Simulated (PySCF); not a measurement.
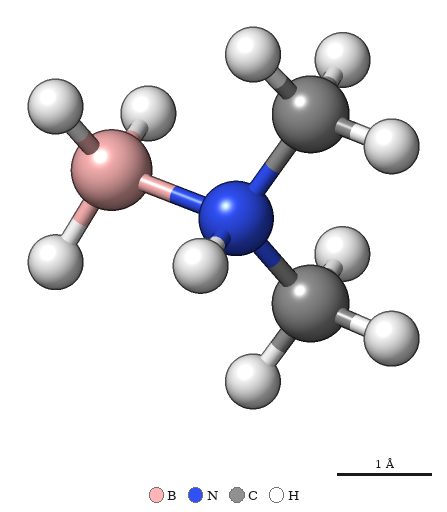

Starting structure of C2H10BN. Style: ball-and-stick. Shown at a tilt.

The start comes from GFN2-xTB.

Theory: PySCF 2.14.0, density-fitted response routines, PBE0-D3(BJ)/def2-SVP geometry optimisation, gas phase.

```xyz
14

B    -0.0120    1.4150   -0.7092
N     0.0250    0.0702    0.2367
C     1.2007   -0.7460   -0.0341
C    -1.2013   -0.7066    0.1153
H     1.0041    1.9972   -0.4816
H    -0.0880    1.0333   -1.8353
H    -0.9738    2.0278   -0.3592
H     0.0898    0.4410    1.1809
H     2.0966   -0.1436    0.0960
H     1.1619   -1.0766   -1.0707
H     1.2483   -1.6203    0.6223
H    -1.1950   -1.5810    0.7732
H    -2.0539   -0.0762    0.3561
H    -1.3031   -1.0349   -0.9176
```

Predict the outcome.

After 3 geometry steps the energy has fallen by 0.054 eV. The largest force component goes from 0.74 to 0.016 eV/Å. The largest move after the best rigid fit is that of H6, 0.039 Å. Largest moves by element: H 0.039 Å, C 0.013 Å, N 0.009 Å, B 0.007 Å. Among the contacts that change: B1–H5 1.193 → 1.226 Å, B1–N2 1.645 → 1.630 Å, N2–C3 1.457 → 1.467 Å, C3–H10 1.089 → 1.098 Å.

Step by step:

| step | E − E(0), eV | largest force component, eV/Å |
| --- | --- | --- |
| 0 | 0.0000 | 0.7398 |
| 1 | -0.0535 | 0.1612 |
| 2 | -0.0543 | 0.0623 |
| 3 | -0.0544 | 0.0157 |

Final geometry:

```xyz
14

B    -0.0118    1.4090   -0.7050
N     0.0242    0.0727    0.2285
C     1.2132   -0.7451   -0.0350
C    -1.2141   -0.7058    0.1164
H     1.0356    2.0028   -0.4742
H    -0.0893    1.0029   -1.8604
H    -1.0035    2.0362   -0.3495
H     0.0897    0.4261    1.1846
H     2.1079   -0.1274    0.1064
H     1.1823   -1.0704   -1.0832
H     1.2490   -1.6256    0.6258
H    -1.1950   -1.5868    0.7773
H    -2.0638   -0.0604    0.3684
H    -1.3250   -1.0285   -0.9272
```

Cost: the PBE0-D3(BJ)/def2-SVP geometry optimisation behind this (14 atoms in its input) took 8.4 s of wall time on one thread (processor not recorded).
